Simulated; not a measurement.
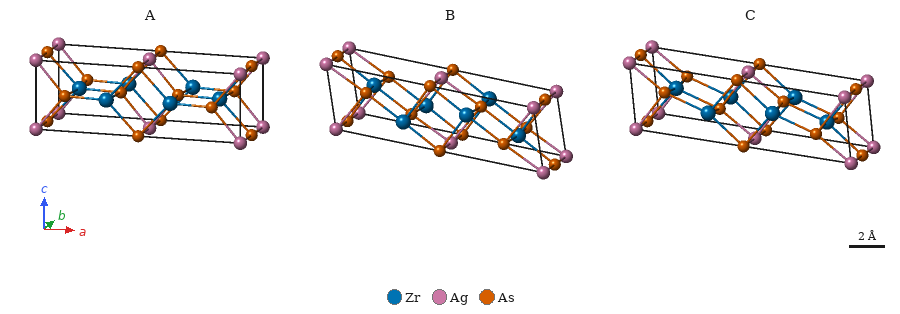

3 geometries from one relaxation of crystalline Zr₂AgAs₃ (built on the Li2HfO3-12 type type), in shuffled order. Style: ball-and-stick. Shown: the conventional cell (2 times the calculation's cell), slightly off an axis. Lengths and directions refer to the drawn axes.

Level of theory: DFT, PBEsol, plane waves, PAW. Settings: plane-wave cutoff 420 eV; k-point mesh 4 × 4 × 6; occupations fermi dirac; smearing width 0.03 eV; no spin polarisation; cell and atoms relaxed; force threshold 0.01 eV/Å; at most 120 steps.

### Put them in the order of the run, from the start to the converged end.

A, C, B. They are steps 0, 4, 14, at +288 meV per atom, +157 meV per atom relative to the last. The largest moves relative to the cell, 0.66 Å, are those of As atoms. By element the largest moves are As 0.66 Å, Zr 0.57 Å. Ag stays in place. Cell: a 12.189 → 12.524 Å (+2.7 %), b 5.301 → 5.351 Å (+1.0 %), c 4.056 → 3.833 Å (−5.5 %), β 91.2° → 107.9°. Volume −6.7 %. Some distances before and after: As–Zr 4.649 → 2.740 Å, Zr–Zr 3.494 → 3.932 Å, As–Zr 2.478 → 2.739 Å, Ag–As 2.651 → 2.843 Å. New near contacts form: As–Zr (4.65 → 2.74 Å). Bond angles that change, for instance: Zr–As–Ag 132.9° → 178.1°, As–Zr–As 135.9° → 179.2°, As–Zr–As 130.7° → 90.5°. The space group (tolerance 0.01 Å) goes from C2/m (No. 12) to Immm (No. 71). After 11 accepted moves (14 points after the start) the energy has fallen by 288 meV per atom. The largest force component goes from 2 to 0.0041 eV/Å. The pressure goes from 2.53 to −0.01 GPa. The line search rejected the trial step at point 9 of the run, counted from 0. At 2 points the geometry stayed and the basis and grid were re-selected for the new cell (energy shift of 0.5 meV per atom at most each time). The run took 96 s on 2 threads of AMD EPYC 7R13 Processor (Zen 3) (shared host), peak memory 0.74 GiB.
